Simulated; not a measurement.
**Molecular dynamics of SiNH6ClF2 (part 2 of 5)**

SiNH6ClF2; RKS BLYP-D4/cc-pVDZ. It belongs to a series of runs on one base structure; here: dynamics from the highest image of the converged band.

Geometry of the input (Å):
```
Si -0.7110  -0.6099  -0.3897
Cl 1.5209  -1.5608  0.4603
H  -0.4377  -1.6577  -1.4389
H  -1.8037  -1.1422  0.4800
N  -0.9083  0.7617  -1.4253
H  0.7247  0.7986  1.5438
F  -0.3646  0.6255  1.0472
H  1.8617  -0.3498  1.3346
F  1.7787  0.7183  1.8955
H  -0.6889  0.6924  -2.4205
H  -0.9718  1.7239  -1.0870
```

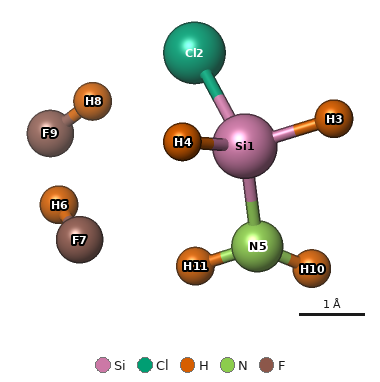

**Figure 1.** The geometry at step 152 of the log (ball-and-stick view, seen at a tilt; atoms are numbered from 1 in the order of the input).

### Log, continued
```
md step   104: t =    52.00 fs  T =   664.9 K  F+E_penalty+E_count = -27422.75572222 eV  E_kin = 0.773450 eV  conserved = -27421.98227216 eV  (31 SCF iters, 3 dispersion substeps)
md step   105: t =    52.50 fs  T =   675.0 K  F+E_penalty+E_count = -27422.76760542 eV  E_kin = 0.785272 eV  conserved = -27421.98233367 eV  (31 SCF iters, 3 dispersion substeps)
md step   106: t =    53.00 fs  T =   674.2 K  F+E_penalty+E_count = -27422.76651354 eV  E_kin = 0.784361 eV  conserved = -27421.98215247 eV  (31 SCF iters, 3 dispersion substeps)
md step   107: t =    53.50 fs  T =   664.9 K  F+E_penalty+E_count = -27422.75529826 eV  E_kin = 0.773511 eV  conserved = -27421.98178724 eV  (31 SCF iters, 3 dispersion substeps)
md step   108: t =    54.00 fs  T =   651.9 K  F+E_penalty+E_count = -27422.73976219 eV  E_kin = 0.758421 eV  conserved = -27421.98134104 eV  (31 SCF iters, 3 dispersion substeps)
md step   109: t =    54.50 fs  T =   641.2 K  F+E_penalty+E_count = -27422.72692237 eV  E_kin = 0.745947 eV  conserved = -27421.98097532 eV  (31 SCF iters, 3 dispersion substeps)
md step   110: t =    55.00 fs  T =   637.5 K  F+E_penalty+E_count = -27422.72247614 eV  E_kin = 0.741628 eV  conserved = -27421.98084777 eV  (31 SCF iters, 3 dispersion substeps)
md step   111: t =    55.50 fs  T =   642.5 K  F+E_penalty+E_count = -27422.72842922 eV  E_kin = 0.747423 eV  conserved = -27421.98100592 eV  (31 SCF iters, 3 dispersion substeps)
md step   112: t =    56.00 fs  T =   654.2 K  F+E_penalty+E_count = -27422.74238276 eV  E_kin = 0.761027 eV  conserved = -27421.98135620 eV  (31 SCF iters, 3 dispersion substeps)
md step   113: t =    56.50 fs  T =   668.1 K  F+E_penalty+E_count = -27422.75891955 eV  E_kin = 0.777177 eV  conserved = -27421.98174234 eV  (31 SCF iters, 3 dispersion substeps)
md step   114: t =    57.00 fs  T =   679.0 K  F+E_penalty+E_count = -27422.77198472 eV  E_kin = 0.789944 eV  conserved = -27421.98204034 eV  (31 SCF iters, 3 dispersion substeps)
md step   115: t =    57.50 fs  T =   683.1 K  F+E_penalty+E_count = -27422.77689512 eV  E_kin = 0.794718 eV  conserved = -27421.98217753 eV  (30 SCF iters, 3 dispersion substeps)
md step   116: t =    58.00 fs  T =   678.6 K  F+E_penalty+E_count = -27422.77159371 eV  E_kin = 0.789487 eV  conserved = -27421.98210681 eV  (30 SCF iters, 3 dispersion substeps)
md step   117: t =    58.50 fs  T =   666.7 K  F+E_penalty+E_count = -27422.75738822 eV  E_kin = 0.775568 eV  conserved = -27421.98181989 eV  (30 SCF iters, 3 dispersion substeps)
md step   118: t =    59.00 fs  T =   651.2 K  F+E_penalty+E_count = -27422.73895038 eV  E_kin = 0.757547 eV  conserved = -27421.98140352 eV  (30 SCF iters, 3 dispersion substeps)
md step   119: t =    59.50 fs  T =   637.7 K  F+E_penalty+E_count = -27422.72285720 eV  E_kin = 0.741815 eV  conserved = -27421.98104269 eV  (31 SCF iters, 3 dispersion substeps)
md step   120: t =    60.00 fs  T =   630.8 K  F+E_penalty+E_count = -27422.71475665 eV  E_kin = 0.733849 eV  conserved = -27421.98090793 eV  (31 SCF iters, 3 dispersion substeps)
md step   121: t =    60.50 fs  T =   632.5 K  F+E_penalty+E_count = -27422.71681605 eV  E_kin = 0.735790 eV  conserved = -27421.98102571 eV  (31 SCF iters, 3 dispersion substeps)
md step   122: t =    61.00 fs  T =   641.2 K  F+E_penalty+E_count = -27422.72727339 eV  E_kin = 0.745988 eV  conserved = -27421.98128559 eV  (31 SCF iters, 3 dispersion substeps)
md step   123: t =    61.50 fs  T =   653.7 K  F+E_penalty+E_count = -27422.74201892 eV  E_kin = 0.760458 eV  conserved = -27421.98156125 eV  (31 SCF iters, 3 dispersion substeps)
md step   124: t =    62.00 fs  T =   666.0 K  F+E_penalty+E_count = -27422.75654181 eV  E_kin = 0.774756 eV  conserved = -27421.98178550 eV  (31 SCF iters, 3 dispersion substeps)
md step   125: t =    62.50 fs  T =   675.0 K  F+E_penalty+E_count = -27422.76712329 eV  E_kin = 0.785200 eV  conserved = -27421.98192332 eV  (31 SCF iters, 3 dispersion substeps)
md step   126: t =    63.00 fs  T =   678.7 K  F+E_penalty+E_count = -27422.77153013 eV  E_kin = 0.789599 eV  conserved = -27421.98193093 eV  (31 SCF iters, 3 dispersion substeps)
md step   127: t =    63.50 fs  T =   677.3 K  F+E_penalty+E_count = -27422.76971029 eV  E_kin = 0.787936 eV  conserved = -27421.98177457 eV  (31 SCF iters, 3 dispersion substeps)
md step   128: t =    64.00 fs  T =   672.8 K  F+E_penalty+E_count = -27422.76422749 eV  E_kin = 0.782742 eV  conserved = -27421.98148503 eV  (30 SCF iters, 3 dispersion substeps)
md step   129: t =    64.50 fs  T =   669.2 K  F+E_penalty+E_count = -27422.75968649 eV  E_kin = 0.778505 eV  conserved = -27421.98118176 eV  (30 SCF iters, 3 dispersion substeps)
md step   130: t =    65.00 fs  T =   670.3 K  F+E_penalty+E_count = -27422.76085503 eV  E_kin = 0.779832 eV  conserved = -27421.98102348 eV  (30 SCF iters, 3 dispersion substeps)
md step   131: t =    65.50 fs  T =   678.4 K  F+E_penalty+E_count = -27422.77026512 eV  E_kin = 0.789161 eV  conserved = -27421.98110432 eV  (31 SCF iters, 3 dispersion substeps)
md step   132: t =    66.00 fs  T =   692.3 K  F+E_penalty+E_count = -27422.78680528 eV  E_kin = 0.805419 eV  conserved = -27421.98138629 eV  (30 SCF iters, 3 dispersion substeps)
md step   133: t =    66.50 fs  T =   708.8 K  F+E_penalty+E_count = -27422.80626802 eV  E_kin = 0.824533 eV  conserved = -27421.98173506 eV  (31 SCF iters, 3 dispersion substeps)
md step   134: t =    67.00 fs  T =   723.2 K  F+E_penalty+E_count = -27422.82335633 eV  E_kin = 0.841344 eV  conserved = -27421.98201186 eV  (31 SCF iters, 3 dispersion substeps)
md step   135: t =    67.50 fs  T =   732.1 K  F+E_penalty+E_count = -27422.83382739 eV  E_kin = 0.851700 eV  conserved = -27421.98212744 eV  (31 SCF iters, 3 dispersion substeps)
md step   136: t =    68.00 fs  T =   734.0 K  F+E_penalty+E_count = -27422.83592654 eV  E_kin = 0.853882 eV  conserved = -27421.98204452 eV  (30 SCF iters, 3 dispersion substeps)
md step   137: t =    68.50 fs  T =   729.9 K  F+E_penalty+E_count = -27422.83094848 eV  E_kin = 0.849156 eV  conserved = -27421.98179264 eV  (28 SCF iters, 3 dispersion substeps)
md step   138: t =    69.00 fs  T =   723.1 K  F+E_penalty+E_count = -27422.82269248 eV  E_kin = 0.841201 eV  conserved = -27421.98149176 eV  (29 SCF iters, 3 dispersion substeps)
md step   139: t =    69.50 fs  T =   717.2 K  F+E_penalty+E_count = -27422.81559705 eV  E_kin = 0.834295 eV  conserved = -27421.98130181 eV  (29 SCF iters, 3 dispersion substeps)
md step   140: t =    70.00 fs  T =   714.4 K  F+E_penalty+E_count = -27422.81238816 eV  E_kin = 0.831088 eV  conserved = -27421.98130029 eV  (30 SCF iters, 3 dispersion substeps)
md step   141: t =    70.50 fs  T =   714.8 K  F+E_penalty+E_count = -27422.81295167 eV  E_kin = 0.831520 eV  conserved = -27421.98143191 eV  (31 SCF iters, 3 dispersion substeps)
md step   142: t =    71.00 fs  T =   716.5 K  F+E_penalty+E_count = -27422.81512055 eV  E_kin = 0.833529 eV  conserved = -27421.98159157 eV  (31 SCF iters, 3 dispersion substeps)
md step   143: t =    71.50 fs  T =   717.4 K  F+E_penalty+E_count = -27422.81624435 eV  E_kin = 0.834525 eV  conserved = -27421.98171944 eV  (30 SCF iters, 3 dispersion substeps)
md step   144: t =    72.00 fs  T =   715.5 K  F+E_penalty+E_count = -27422.81418180 eV  E_kin = 0.832378 eV  conserved = -27421.98180333 eV  (31 SCF iters, 3 dispersion substeps)
md step   145: t =    72.50 fs  T =   709.8 K  F+E_penalty+E_count = -27422.80759580 eV  E_kin = 0.825765 eV  conserved = -27421.98183087 eV  (31 SCF iters, 3 dispersion substeps)
md step   146: t =    73.00 fs  T =   700.0 K  F+E_penalty+E_count = -27422.79616261 eV  E_kin = 0.814386 eV  conserved = -27421.98177687 eV  (31 SCF iters, 3 dispersion substeps)
md step   147: t =    73.50 fs  T =   687.0 K  F+E_penalty+E_count = -27422.78090302 eV  E_kin = 0.799272 eV  conserved = -27421.98163054 eV  (30 SCF iters, 3 dispersion substeps)
md step   148: t =    74.00 fs  T =   672.9 K  F+E_penalty+E_count = -27422.76427046 eV  E_kin = 0.782845 eV  conserved = -27421.98142573 eV  (30 SCF iters, 3 dispersion substeps)
md step   149: t =    74.50 fs  T =   660.5 K  F+E_penalty+E_count = -27422.74957533 eV  E_kin = 0.768332 eV  conserved = -27421.98124303 eV  (31 SCF iters, 3 dispersion substeps)
md step   150: t =    75.00 fs  T =   652.1 K  F+E_penalty+E_count = -27422.73973510 eV  E_kin = 0.758562 eV  conserved = -27421.98117328 eV  (30 SCF iters, 3 dispersion substeps)
md step   151: t =    75.50 fs  T =   648.7 K  F+E_penalty+E_count = -27422.73591921 eV  E_kin = 0.754664 eV  conserved = -27421.98125476 eV  (30 SCF iters, 3 dispersion substeps)
md step   152: t =    76.00 fs  T =   649.5 K  F+E_penalty+E_count = -27422.73700057 eV  E_kin = 0.755564 eV  conserved = -27421.98143613 eV  (31 SCF iters, 3 dispersion substeps)
md step   153: t =    76.50 fs  T =   652.2 K  F+E_penalty+E_count = -27422.74032482 eV  E_kin = 0.758714 eV  conserved = -27421.98161081 eV  (31 SCF iters, 3 dispersion substeps)
md step   154: t =    77.00 fs  T =   654.7 K  F+E_penalty+E_count = -27422.74328532 eV  E_kin = 0.761588 eV  conserved = -27421.98169719 eV  (31 SCF iters, 3 dispersion substeps)
md step   155: t =    77.50 fs  T =   655.8 K  F+E_penalty+E_count = -27422.74455179 eV  E_kin = 0.762865 eV  conserved = -27421.98168678 eV  (31 SCF iters, 3 dispersion substeps)
md step   156: t =    78.00 fs  T =   655.5 K  F+E_penalty+E_count = -27422.74423944 eV  E_kin = 0.762611 eV  conserved = -27421.98162865 eV  (30 SCF iters, 3 dispersion substeps)
md step   157: t =    78.50 fs  T =   654.7 K  F+E_penalty+E_count = -27422.74320703 eV  E_kin = 0.761622 eV  conserved = -27421.98158468 eV  (30 SCF iters, 3 dispersion substeps)
md step   158: t =    79.00 fs  T =   653.8 K  F+E_penalty+E_count = -27422.74214224 eV  E_kin = 0.760558 eV  conserved = -27421.98158442 eV  (29 SCF iters, 3 dispersion substeps)
md step   159: t =    79.50 fs  T =   652.9 K  F+E_penalty+E_count = -27422.74113244 eV  E_kin = 0.759537 eV  conserved = -27421.98159548 eV  (31 SCF iters, 3 dispersion substeps)
md step   160: t =    80.00 fs  T =   652.0 K  F+E_penalty+E_count = -27422.74011185 eV  E_kin = 0.758555 eV  conserved = -27421.98155699 eV  (31 SCF iters, 3 dispersion substeps)
md step   161: t =    80.50 fs  T =   651.8 K  F+E_penalty+E_count = -27422.73967214 eV  E_kin = 0.758207 eV  conserved = -27421.98146511 eV  (29 SCF iters, 3 dispersion substeps)
md step   162: t =    81.00 fs  T =   653.0 K  F+E_penalty+E_count = -27422.74107325 eV  E_kin = 0.759675 eV  conserved = -27421.98139821 eV  (31 SCF iters, 3 dispersion substeps)
md step   163: t =    81.50 fs  T =   656.5 K  F+E_penalty+E_count = -27422.74513790 eV  E_kin = 0.763705 eV  conserved = -27421.98143275 eV  (30 SCF iters, 3 dispersion substeps)
md step   164: t =    82.00 fs  T =   661.6 K  F+E_penalty+E_count = -27422.75119424 eV  E_kin = 0.769639 eV  conserved = -27421.98155499 eV  (31 SCF iters, 3 dispersion substeps)
md step   165: t =    82.50 fs  T =   666.7 K  F+E_penalty+E_count = -27422.75729321 eV  E_kin = 0.775618 eV  conserved = -27421.98167478 eV  (31 SCF iters, 3 dispersion substeps)
md step   166: t =    83.00 fs  T =   670.3 K  F+E_penalty+E_count = -27422.76152743 eV  E_kin = 0.779818 eV  conserved = -27421.98170964 eV  (31 SCF iters, 3 dispersion substeps)
md step   167: t =    83.50 fs  T =   671.9 K  F+E_penalty+E_count = -27422.76326148 eV  E_kin = 0.781615 eV  conserved = -27421.98164628 eV  (30 SCF iters, 3 dispersion substeps)
md step   168: t =    84.00 fs  T =   672.1 K  F+E_penalty+E_count = -27422.76337095 eV  E_kin = 0.781834 eV  conserved = -27421.98153716 eV  (30 SCF iters, 3 dispersion substeps)
md step   169: t =    84.50 fs  T =   672.2 K  F+E_penalty+E_count = -27422.76348481 eV  E_kin = 0.782026 eV  conserved = -27421.98145922 eV  (31 SCF iters, 3 dispersion substeps)
md step   170: t =    85.00 fs  T =   673.4 K  F+E_penalty+E_count = -27422.76485300 eV  E_kin = 0.783395 eV  conserved = -27421.98145847 eV  (31 SCF iters, 3 dispersion substeps)
md step   171: t =    85.50 fs  T =   675.8 K  F+E_penalty+E_count = -27422.76766875 eV  E_kin = 0.786157 eV  conserved = -27421.98151145 eV  (31 SCF iters, 3 dispersion substeps)
md step   172: t =    86.00 fs  T =   679.0 K  F+E_penalty+E_count = -27422.77139454 eV  E_kin = 0.789852 eV  conserved = -27421.98154208 eV  (30 SCF iters, 3 dispersion substeps)
md step   173: t =    86.50 fs  T =   682.8 K  F+E_penalty+E_count = -27422.77580783 eV  E_kin = 0.794306 eV  conserved = -27421.98150187 eV  (31 SCF iters, 3 dispersion substeps)
md step   174: t =    87.00 fs  T =   687.8 K  F+E_penalty+E_count = -27422.78162302 eV  E_kin = 0.800185 eV  conserved = -27421.98143848 eV  (31 SCF iters, 3 dispersion substeps)
md step   175: t =    87.50 fs  T =   694.8 K  F+E_penalty+E_count = -27422.78974831 eV  E_kin = 0.808281 eV  conserved = -27421.98146683 eV  (31 SCF iters, 3 dispersion substeps)
md step   176: t =    88.00 fs  T =   703.1 K  F+E_penalty+E_count = -27422.79963311 eV  E_kin = 0.817977 eV  conserved = -27421.98165620 eV  (30 SCF iters, 3 dispersion substeps)
md step   177: t =    88.50 fs  T =   710.4 K  F+E_penalty+E_count = -27422.80832638 eV  E_kin = 0.826383 eV  conserved = -27421.98194385 eV  (29 SCF iters, 3 dispersion substeps)
md step   178: t =    89.00 fs  T =   712.9 K  F+E_penalty+E_count = -27422.81147900 eV  E_kin = 0.829324 eV  conserved = -27421.98215522 eV  (30 SCF iters, 3 dispersion substeps)
md step   179: t =    89.50 fs  T =   708.2 K  F+E_penalty+E_count = -27422.80595284 eV  E_kin = 0.823825 eV  conserved = -27421.98212773 eV  (31 SCF iters, 3 dispersion substeps)
md step   180: t =    90.00 fs  T =   696.6 K  F+E_penalty+E_count = -27422.79219362 eV  E_kin = 0.810341 eV  conserved = -27421.98185254 eV  (31 SCF iters, 3 dispersion substeps)
md step   181: t =    90.50 fs  T =   681.5 K  F+E_penalty+E_count = -27422.77431103 eV  E_kin = 0.792806 eV  conserved = -27421.98150538 eV  (31 SCF iters, 3 dispersion substeps)
md step   182: t =    91.00 fs  T =   667.2 K  F+E_penalty+E_count = -27422.75748642 eV  E_kin = 0.776180 eV  conserved = -27421.98130664 eV  (30 SCF iters, 3 dispersion substeps)
md step   183: t =    91.50 fs  T =   656.2 K  F+E_penalty+E_count = -27422.74473457 eV  E_kin = 0.763395 eV  conserved = -27421.98133908 eV  (31 SCF iters, 3 dispersion substeps)
md step   184: t =    92.00 fs  T =   648.2 K  F+E_penalty+E_count = -27422.73562256 eV  E_kin = 0.754113 eV  conserved = -27421.98150944 eV  (31 SCF iters, 3 dispersion substeps)
md step   185: t =    92.50 fs  T =   641.2 K  F+E_penalty+E_count = -27422.72755757 eV  E_kin = 0.745893 eV  conserved = -27421.98166502 eV  (31 SCF iters, 3 dispersion substeps)
md step   186: t =    93.00 fs  T =   632.9 K  F+E_penalty+E_count = -27422.71803499 eV  E_kin = 0.736315 eV  conserved = -27421.98171994 eV  (31 SCF iters, 3 dispersion substeps)
md step   187: t =    93.50 fs  T =   622.6 K  F+E_penalty+E_count = -27422.70600371 eV  E_kin = 0.724319 eV  conserved = -27421.98168495 eV  (31 SCF iters, 3 dispersion substeps)
md step   188: t =    94.00 fs  T =   610.5 K  F+E_penalty+E_count = -27422.69181923 eV  E_kin = 0.710199 eV  conserved = -27421.98161994 eV  (31 SCF iters, 3 dispersion substeps)
md step   189: t =    94.50 fs  T =   597.3 K  F+E_penalty+E_count = -27422.67643444 eV  E_kin = 0.694868 eV  conserved = -27421.98156682 eV  (31 SCF iters, 3 dispersion substeps)
md step   190: t =    95.00 fs  T =   583.9 K  F+E_penalty+E_count = -27422.66080122 eV  E_kin = 0.679290 eV  conserved = -27421.98151133 eV  (31 SCF iters, 3 dispersion substeps)
md step   191: t =    95.50 fs  T =   571.3 K  F+E_penalty+E_count = -27422.64604151 eV  E_kin = 0.664639 eV  conserved = -27421.98140219 eV  (31 SCF iters, 3 dispersion substeps)
md step   192: t =    96.00 fs  T =   561.2 K  F+E_penalty+E_count = -27422.63408896 eV  E_kin = 0.652861 eV  conserved = -27421.98122792 eV  (31 SCF iters, 3 dispersion substeps)
md step   193: t =    96.50 fs  T =   555.8 K  F+E_penalty+E_count = -27422.62770946 eV  E_kin = 0.646627 eV  conserved = -27421.98108252 eV  (31 SCF iters, 3 dispersion substeps)
md step   194: t =    97.00 fs  T =   556.9 K  F+E_penalty+E_count = -27422.62903419 eV  E_kin = 0.647909 eV  conserved = -27421.98112493 eV  (30 SCF iters, 3 dispersion substeps)
md step   195: t =    97.50 fs  T =   563.7 K  F+E_penalty+E_count = -27422.63726496 eV  E_kin = 0.655830 eV  conserved = -27421.98143520 eV  (30 SCF iters, 3 dispersion substeps)
md step   196: t =    98.00 fs  T =   572.2 K  F+E_penalty+E_count = -27422.64761968 eV  E_kin = 0.665717 eV  conserved = -27421.98190218 eV  (31 SCF iters, 3 dispersion substeps)
md step   197: t =    98.50 fs  T =   576.6 K  F+E_penalty+E_count = -27422.65309592 eV  E_kin = 0.670835 eV  conserved = -27421.98226056 eV  (31 SCF iters, 3 dispersion substeps)
md step   198: t =    99.00 fs  T =   572.7 K  F+E_penalty+E_count = -27422.64846372 eV  E_kin = 0.666202 eV  conserved = -27421.98226201 eV  (31 SCF iters, 3 dispersion substeps)
md step   199: t =    99.50 fs  T =   560.5 K  F+E_penalty+E_count = -27422.63391351 eV  E_kin = 0.652044 eV  conserved = -27421.98186990 eV  (31 SCF iters, 3 dispersion substeps)
these checks for a lower state are left out or cut short: starts, cluster_reference, orbital_swaps, neighbouring_geometries, increment
1320 factors; their error is unknown
mean field -27422.19414769 eV, -1007.7470474969 hartree, gradient 2.1e-5 eV, S^2 0.000000; 0 other end points of the search recorded, 0 dependent functions left out
the calculation of the forces begins
reference -27422.19448033 eV, -1007.7470597212 hartree; 31, 31 occupied and 77, 77 virtual orbitals, 1320 factors
1320 factors; their error is unknown
mean field evaluation 1632: about -27422.2429 eV, gradient 9.8e-1 eV
mean field -27422.19414769 eV, -1007.7470474969 hartree, gradient 2.1e-5 eV, S^2 0.000000; 1 other end points of the search recorded, 0 dependent functions left out
the calculation of the forces begins
reference -27422.19448033 eV, -1007.7470597212 hartree; 31, 31 occupied and 77, 77 virtual orbitals, 1320 factors
md step   200: t =   100.00 fs  T =   545.1 K  F+E_penalty+E_count = -27422.61550577 eV  E_kin = 0.634182 eV  conserved = -27421.98132363 eV  (30 SCF iters, 3 dispersion substeps)
```

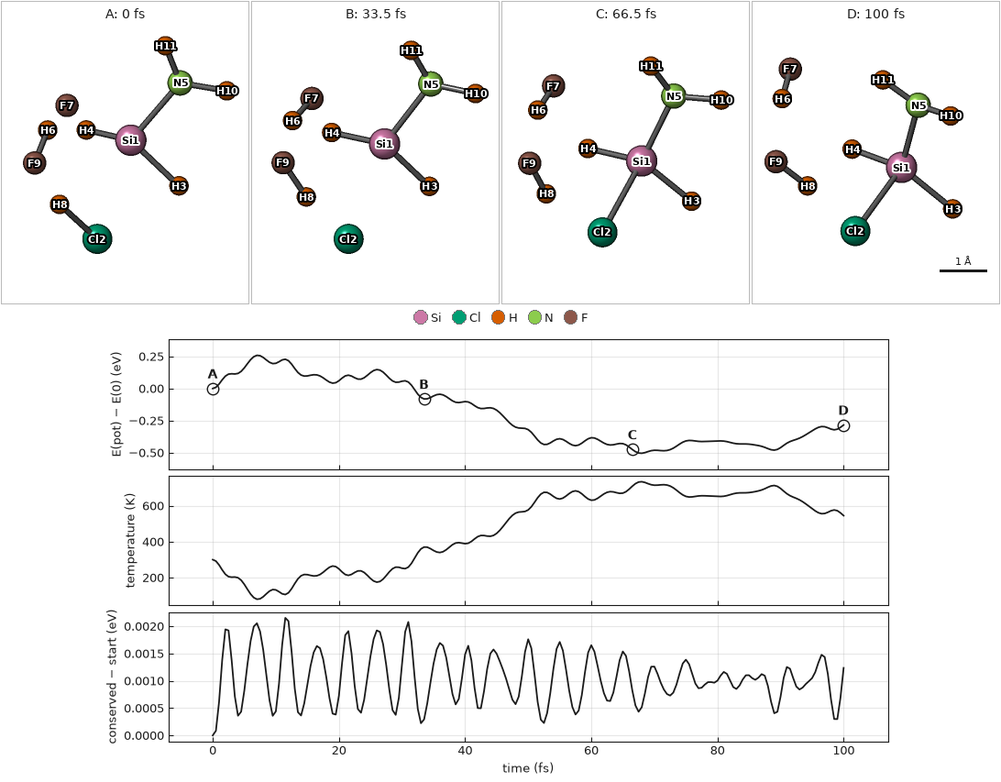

**Figure 2.** Frames of the molecular dynamics (ball-and-stick, seen at a tilt) above the curves, on which the letters mark them. The trajectory kept here has 201 frames over 100 fs. The temperature starts at 300 K, ranges from 80 to 734 K and averages 658 K over the second half. The potential energy ends 0.284 eV below its first value. The conserved quantity stays within 0.0022 eV. After an unweighted best fit of the last frame on the first, the root-mean-square displacement is 0.71 Å.

The BLYP-D4/cc-pVDZ dynamics run behind this (11 atoms in its input) took 4.6 min on 2 threads of Intel Xeon Platinum 8488C (Sapphire Rapids), with a peak memory of 0.17 GiB. Command: `dft run input.yaml --threads 2 --pin off --max-ram 3072MiB --backend cpu --events-out ev --progress --plain --runs-dir out`. The host was shared, so the time is rough. The program was a development build.
